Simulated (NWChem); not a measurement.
# CH3CuN2 (Cu(NH3)(CN)): levels of theory compared

We compute a comparison of 3 runs (HF/3-21G, B3LYP/6-31G*) of CH3CuN2 (Cu(NH3)(CN)). 

Program for the calculation: NWChem 7.3.0.

1 further run of the same task is left out (it didn't finish).

### 1 The system as given

CH3CuN2 has 7 atoms, charge 0, and is taken as a singlet. SMILES: `N#[C][Cu]<-[NH3]`. The shape comes from GFN2-xTB, which is rough for such elements, and wasn't checked as a minimum.

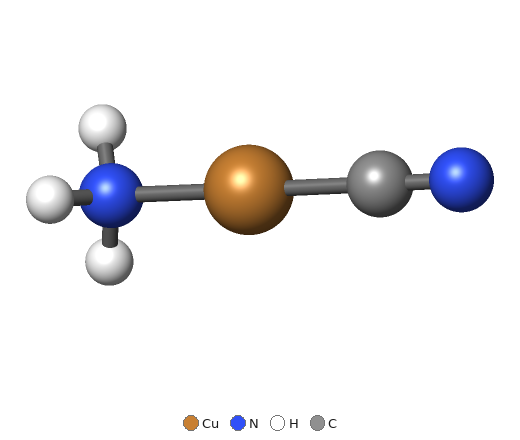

Viewed from a chosen angle; copper orange, nitrogen blue, hydrogen white, carbon grey.

### 2 Energy and gradient at HF/3-21G (run 1)

Contents of run.py:

```python
from ase import Atoms
from ase.calculators.nwchem import NWChem

system = Atoms(['Cu', 'N', 'H', 'H', 'H', 'C', 'N'], positions=[
    [0.005550, -0.000110, -0.568410],
    [-0.002140, -0.014570, 1.389440],
    [-0.191990, 0.924400, 1.736280],
    [0.904770, -0.324620, 1.735410],
    [-0.725230, -0.650040, 1.723310],
    [0.006490, 0.022330, -2.431350],
    [0.002560, 0.042600, -3.584670],
])

calc = NWChem(
    label='geom',
    theory='scf',
    memory='2200 mb',
    basis='3-21G',
    basispar='spherical bse',
    scf={'nopen': '0', 'rhf': None, 'thresh': '1e-08', 'maxiter': '80'},
)
system.calc = calc

forces = system.get_forces()
print("Total energy (eV):", round(system.get_potential_energy(), 6))
print("forces (eV/A):")
for s, f in zip(system.symbols, forces):
    print(f"{s:2s} {f[0]:10.5f} {f[1]:10.5f} {f[2]:10.5f}")
print("dipole (e A):", system.get_dipole_moment().round(4))
```

On the command line:

```sh
$ export ASE_NWCHEM_COMMAND="nwchem PREFIX.nwi > PREFIX.nwo"
$ python run.py
```

Standard output:

```text
Total energy (eV): -48395.016823
forces (eV/A):
Cu    0.00494    0.00103   -0.33291
N     0.00442    0.00201   -0.68345
H     0.07688   -0.38860   -0.05898
H    -0.38037    0.12964   -0.06387
H     0.29933    0.26472   -0.05338
C    -0.01316    0.01435    0.25325
N     0.00797   -0.02314    0.93928
dipole (e A): [-0.0039 -0.0252  2.3626]
```

The calculator wrote geom.nwi:

```
title "geom"

permanent_dir geom

scratch_dir geom

start geom

geometry units angstrom nocenter noautosym noautoz
  Cu 5.5500000000000002e-03 -1.1000000000000000e-04 -5.6840999999999997e-01
  N  -2.1400000000000000e-03 -1.4570000000000000e-02 1.3894400000000000e+00
  H  -1.9198999999999999e-01 9.2440000000000000e-01 1.7362800000000000e+00
  H  9.0476999999999996e-01 -3.2462000000000002e-01 1.7354099999999999e+00
  H  -7.2523000000000004e-01 -6.5003999999999995e-01 1.7233099999999999e+00
  C  6.4900000000000001e-03 2.2329999999999999e-02 -2.4313500000000001e+00
  N  2.5600000000000002e-03 4.2599999999999999e-02 -3.5846700000000000e+00
end

memory 2200 mb

basis spherical bse noprint
   * library 3-21G
end

scf
  nopen 0
  rhf
  thresh 1e-08
  maxiter 80
end

task scf gradient
```

geom.nwo:

```text
Northwest Computational Chemistry Package (NWChem) 7.3.0
             --------------------------------------------------------

           Job information
           ---------------

    nwchem branch   = 7.3.0
    use scalapack   = T
    input           = geom.nwi
    prefix          = geom.
    data base       = geom/geom.db
    status          = startup
    nproc           =        1

           Memory information
           ------------------

    heap     =     72089596 doubles =      550.0 Mbytes
    stack    =     72089601 doubles =      550.0 Mbytes
    global   =    144179200 doubles =     1100.0 Mbytes (distinct from heap & stack)
    total    =    288358397 doubles =     2200.0 Mbytes
    verify   = yes
    hardfail = no

[... 126 lines left out ...]
 Total energy =   -1778.829075
[... 1 line left out ...]
 2-e energy   =     899.035934
[... 8 lines left out ...]
 Convergence threshold     :          1.000E-08
[... 12 lines left out ...]
       Final RHF  results
[... 3 lines left out ...]
      One-electron energy =  -2888.523149765497
[... 1 line left out ...]
 Nuclear repulsion energy =    204.815966881463
[... 44 lines left out ...]
                       ROHF Final Molecular Orbital Analysis
[... 266 lines left out ...]
                 ----------------------------------------
                 |  Time  |  1-e(secs)   |  2-e(secs)   |
                 ----------------------------------------
                 |  CPU   |       0.00   |       0.60   |
                 ----------------------------------------
                 |  WALL  |       0.00   |       0.60   |
                 ----------------------------------------

 Task  times  cpu:        3.3s     wall:        3.3s
 Total times  cpu:        3.4s     wall:        3.4s
```

Run time: 4.2 s. Hardware: 1 thread of AMD EPYC 9R45 (Zen 5), shared host; peak memory 0.099 GiB.

### 3 Energy and forces at B3LYP/6-31G(d) (spherical functions) (run 2)

run.py, as its differences from that of step 2:

```diff
@@ -14,8 +14,8 @@
 calc = NWChem(
-    label='geom',
-    theory='scf',
+    label='struct',
+    theory='dft',
     memory='2200 mb',
-    basis='3-21G',
+    basis='6-31G*',
     basispar='spherical bse',
-    scf={'nopen': '0', 'rhf': None, 'thresh': '1e-08', 'maxiter': '80'},
+    dft={'xc': 'b3lyp', 'mult': '1', 'grid': 'xfine', 'convergence': 'energy 1e-08', 'iterations': '100', 'mulliken': None},
 )
@@ -24,3 +24,4 @@
 forces = system.get_forces()
-print("Total energy (eV):", round(system.get_potential_energy(), 6))
+e = system.get_potential_energy()
+print(f"E = {e:.6f} eV")
 print("forces (eV/A):")
```

On the command line:

```sh
$ export ASE_NWCHEM_COMMAND="nwchem PREFIX.nwi > PREFIX.nwo"
$ python run.py
```

Standard output:

```text
E = -48700.176079 eV
forces (eV/A):
Cu   -0.00139    0.01244   -0.55412
N     0.01080    0.00422   -1.47525
H     0.00257   -0.02689    0.24837
H    -0.03080    0.00869    0.24333
H     0.01918    0.01825    0.24878
C     0.00561   -0.04808    3.08183
N    -0.00591    0.03137   -1.79304
dipole (e A): [-0.0033 -0.0246  2.2434]
```

The calculator wrote struct.nwi:

```
title "struct"

permanent_dir struct

scratch_dir struct

start struct

geometry units angstrom nocenter noautosym noautoz
  Cu 5.5500000000000002e-03 -1.1000000000000000e-04 -5.6840999999999997e-01
  N  -2.1400000000000000e-03 -1.4570000000000000e-02 1.3894400000000000e+00
  H  -1.9198999999999999e-01 9.2440000000000000e-01 1.7362800000000000e+00
  H  9.0476999999999996e-01 -3.2462000000000002e-01 1.7354099999999999e+00
  H  -7.2523000000000004e-01 -6.5003999999999995e-01 1.7233099999999999e+00
  C  6.4900000000000001e-03 2.2329999999999999e-02 -2.4313500000000001e+00
  N  2.5600000000000002e-03 4.2599999999999999e-02 -3.5846700000000000e+00
end

memory 2200 mb

basis spherical bse noprint
   * library 6-31G*
end

dft
  xc b3lyp
  mult 1
  grid xfine
  convergence energy 1e-08
  iterations 100
  mulliken
end

task dft gradient
```

struct.nwo:

```text
Northwest Computational Chemistry Package (NWChem) 7.3.0
             --------------------------------------------------------

           Job information
           ---------------

    nwchem branch   = 7.3.0
    use scalapack   = T
    input           = struct.nwi
    prefix          = struct.
    data base       = struct/struct.db
    status          = startup
    nproc           =        1

           Memory information
           ------------------

    heap     =     72089596 doubles =      550.0 Mbytes
    stack    =     72089601 doubles =      550.0 Mbytes
    global   =    144179200 doubles =     1100.0 Mbytes (distinct from heap & stack)
    total    =    288358397 doubles =     2200.0 Mbytes
    verify   = yes
    hardfail = no

[... 108 lines left out ...]
  convergence criterion.
[... 41 lines left out ...]
          Spatial weights used:  Erf1
[... 31 lines left out ...]
 Total energy =   -1787.476459
[... 87 lines left out ...]
         Total DFT energy =    -1789.698475315497
[... 3 lines left out ...]
 Nuclear repulsion energy =      204.815966881463
[... 644 lines left out ...]
          Convergence on gradient requested:  5.00D-04
[... 28 lines left out ...]
          total energy or number of iterations.
[... 38 lines left out ...]
                 ----------------------------------------
                 |  Time  |  1-e(secs)   |  2-e(secs)   |
                 ----------------------------------------
                 |  CPU   |       0.00   |       4.41   |
                 ----------------------------------------
                 |  WALL  |       0.00   |       4.41   |
                 ----------------------------------------

 Task  times  cpu:       67.8s     wall:       67.8s
 Total times  cpu:       67.8s     wall:       67.8s
```

Run time: 69 s. Hardware: 1 thread of AMD EPYC 9R45 (Zen 5), shared host; peak memory 0.15 GiB.

### 4 Energy and gradient at B3LYP/6-31G(d) (Cartesian functions) (run 3)

Contents of nw.xyz:

```xyz
7
CH3CuN2 gradient
Cu     0.005550    -0.000110    -0.568410
N     -0.002140    -0.014570     1.389440
H     -0.191990     0.924400     1.736280
H      0.904770    -0.324620     1.735410
H     -0.725230    -0.650040     1.723310
C      0.006490     0.022330    -2.431350
N      0.002560     0.042600    -3.584670
```

Contents of run.py:

```python
from ase.io import read
from ase.calculators.nwchem import NWChem

atoms = read('nw.xyz')

calc = NWChem(
    label='nw',
    theory='dft',
    memory='2200 mb',
    basis='6-31G*',
    dft={'xc': 'b3lyp', 'mult': '1', 'grid': 'fine', 'convergence': 'energy 1e-08', 'iterations': '100', 'mulliken': None},
)
atoms.calc = calc

forces = atoms.get_forces()
e = atoms.get_potential_energy()
print(f"E = {e:.6f} eV")
print("forces (eV/A):")
for s, f in zip(atoms.symbols, forces):
    print(f"{s:2s} {f[0]:10.5f} {f[1]:10.5f} {f[2]:10.5f}")
print("dipole (e A):", atoms.get_dipole_moment().round(4))
```

On the command line:

```sh
$ export ASE_NWCHEM_COMMAND="nwchem PREFIX.nwi > PREFIX.nwo"
$ python run.py
```

Standard output:

```text
E = -48700.450532 eV
forces (eV/A):
Cu    0.00051    0.01018   -0.57212
N     0.01023    0.00617   -1.56848
H     0.00411   -0.03528    0.26945
H    -0.03882    0.01126    0.26452
H     0.02535    0.02365    0.27002
C     0.00494   -0.04808    3.14605
N    -0.00627    0.03204   -1.80944
dipole (e A): [-0.0033 -0.0246  2.2476]
```

The calculator wrote nw.nwi:

```
title "nw"

permanent_dir nw

scratch_dir nw

start nw

geometry units angstrom nocenter noautosym noautoz
  Cu 5.5500000000000002e-03 -1.1000000000000000e-04 -5.6840999999999997e-01
  N  -2.1400000000000000e-03 -1.4570000000000000e-02 1.3894400000000000e+00
  H  -1.9198999999999999e-01 9.2440000000000000e-01 1.7362800000000000e+00
  H  9.0476999999999996e-01 -3.2462000000000002e-01 1.7354099999999999e+00
  H  -7.2523000000000004e-01 -6.5003999999999995e-01 1.7233099999999999e+00
  C  6.4900000000000001e-03 2.2329999999999999e-02 -2.4313500000000001e+00
  N  2.5600000000000002e-03 4.2599999999999999e-02 -3.5846700000000000e+00
end

memory 2200 mb

basis noprint
   * library 6-31G*
end

dft
  xc b3lyp
  mult 1
  grid fine
  convergence energy 1e-08
  iterations 100
  mulliken
end

task dft gradient
```

nw.nwo:

```text
Northwest Computational Chemistry Package (NWChem) 7.3.0
             --------------------------------------------------------

           Job information
           ---------------

    nwchem branch   = 7.3.0
    use scalapack   = T
    input           = nw.nwi
    prefix          = nw.
    data base       = nw/nw.db
    status          = startup
    nproc           =        1

           Memory information
           ------------------

    heap     =     72089596 doubles =      550.0 Mbytes
    stack    =     72089601 doubles =      550.0 Mbytes
    global   =    144179200 doubles =     1100.0 Mbytes (distinct from heap & stack)
    total    =    288358397 doubles =     2200.0 Mbytes
    verify   = yes
    hardfail = no

[... 108 lines left out ...]
  convergence criterion.
[... 41 lines left out ...]
          Spatial weights used:  Erf1
[... 31 lines left out ...]
 Total energy =   -1787.476459
[... 44 lines left out ...]
         Total DFT energy =    -1789.708561285665
[... 3 lines left out ...]
 Nuclear repulsion energy =      204.815966881463
[... 744 lines left out ...]
          Convergence on gradient requested:  5.00D-04
[... 28 lines left out ...]
          total energy or number of iterations.
[... 38 lines left out ...]
                 ----------------------------------------
                 |  Time  |  1-e(secs)   |  2-e(secs)   |
                 ----------------------------------------
                 |  CPU   |       0.00   |       4.46   |
                 ----------------------------------------
                 |  WALL  |       0.00   |       4.46   |
                 ----------------------------------------

 Task  times  cpu:       45.8s     wall:       45.8s
 Total times  cpu:       45.8s     wall:       45.8s
```

Wall time 47 s (1 thread of AMD EPYC 9R45 (Zen 5), shared host); peak memory 0.13 GiB.

### 5 Overview of the runs

| run | level | iteration cap | module | energy (Eh) | dipole moment (D) | HOMO energy (eV) | LUMO energy (eV) | wall time |
| --- | --- | --- | --- | --- | --- | --- | --- | --- |
| 1 | HF/3-21G | 80 | scf | -1778.484079 | 11.35 | -7.94 | 1.89 | 4.2 s |
| 2 | B3LYP/6-31G* (spherical functions) | 100 | dft | -1789.698475 | 10.78 | -5.96 | -0.85 | 69 s |
| 3 | B3LYP/6-31G* (Cartesian functions) | 100 | dft | -1789.708561 | 10.80 | -5.95 | -0.88 | 47 s |

### 6 Results

| quantity | value |
| --- | --- |
| run 3: total energy | -1789.70856 Eh |
| run 3: dipole moment | 10.80 D |
| run 3: HOMO energy | -5.95 eV |
| run 3: LUMO energy | -0.88 eV |
| run 3: HOMO–LUMO gap | 5.06 eV |
| run 3: largest force on an atom | 3.146 eV/Å |

In words: The dipole moment (its size) runs from 10.78 D (B3LYP/6-31G*) to 11.35 D (HF/3-21G). The two ends differ in method and basis. The HOMO–LUMO gap runs from 5.06 eV (B3LYP/6-31G*) to 9.84 eV (HF/3-21G). All runs together took 2 min, the longest 69 s.
